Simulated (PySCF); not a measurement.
# C2H7PSi2: what the fields show

```xyz
12

C     1.4752    1.5466   -1.1765
C     1.1984    0.6321   -0.4712
Si    0.7970   -0.9837    0.4885
P    -1.3124   -1.0155    1.3932
Si   -2.2062    0.9592    0.8771
H     1.9474    2.3154   -1.7743
H     0.9768   -2.2227   -0.3176
H     1.6523   -1.0290    1.6958
H    -0.9347   -0.6143    2.6104
H    -1.5030    1.9652   -0.0890
H    -3.5110    0.5487    0.1883
H    -2.4652    1.3872    2.2209
```

Geometry: GFN2-xTB, MD frame at 250 fs, 300 K.

Computed with PBE0/pcSseg-1, SCF density, gas phase, non-relativistic (PySCF).

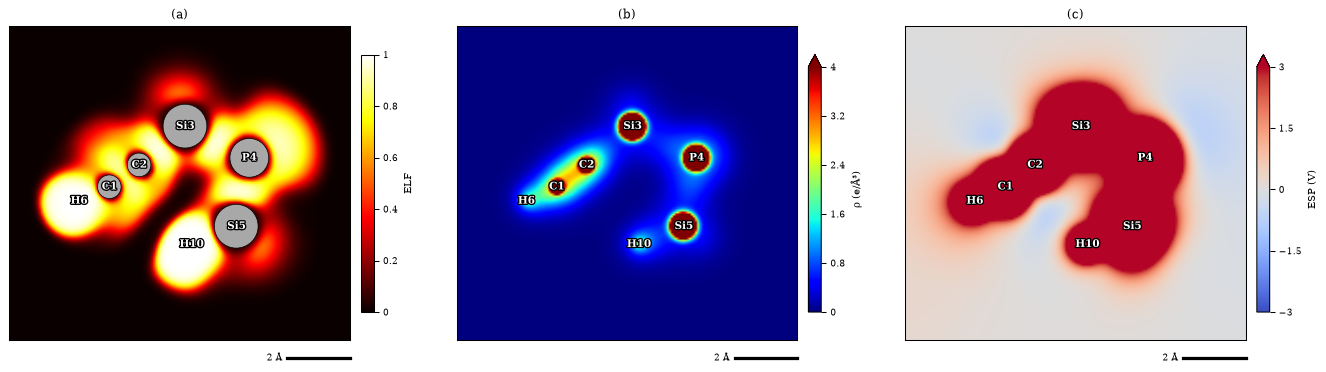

Figure 1. (a) electron localisation function; (b) electron density; (c) electrostatic potential on the plane of atoms C2, Si3 and P4. Grey discs cover the atomic cores in the ELF map.

Interpret the plot.

Answer.
- The section cuts through C, Si, P and H sites.
- C–C (1.19 Å): ρ at the midpoint is about 2.9 e/Å³; the ELF peaks at about 0.85 between the atoms (a short, multiple covalent bond).
- C–Si (1.92 Å): the density is about 0.82 e/Å³ at the midpoint; the ELF peaks at about 0.95 between the atoms; localised, covalent bonding.
- Si–P (2.23 Å): ρ is about 0.74 e/Å³ halfway; the ELF peaks at about 0.95 between the atoms (a shared electron pair).
- C–H (1.08 Å): ρ is about 2 e/Å³ halfway; the ELF climbs to about 1 towards the hydrogen, as it does in any bond to H; an ordinary covalent bond to hydrogen.
- Si–P (2.30 Å): ρ is about 0.68 e/Å³ halfway, with its minimum of 0.61 e/Å³ about 0.8 Å from Si; the ELF peaks at about 0.95 between the atoms (a shared electron pair).
- The ELF also peaks beside P4, away from the bonds: lone-pair regions.
- In this plane, outside the dense part of the molecule, the potential is most negative (−0.7 V) near P4.

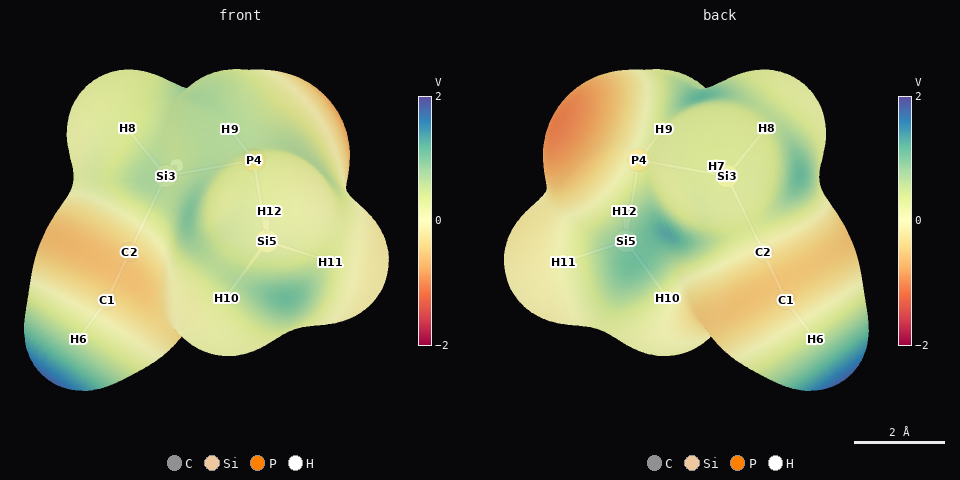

Figure 2. The molecular electrostatic potential painted on the density surface at 0.002 e/bohr³, seen from the front and from behind; red is negative and blue positive.

Describe the electrostatic potential map.

Answer. The most negative region (about −1.1 V) lies over P4, the most positive (about +1.7 V) over H6.

How polar is the molecule by this calculation?

Answer. Its dipole moment is 1.65 D.

Time and hardware: the PBE0/pcSseg-1 NMR shielding run behind this (12 atoms in its input) needed 55 s (wall time) on one thread (processor not recorded).
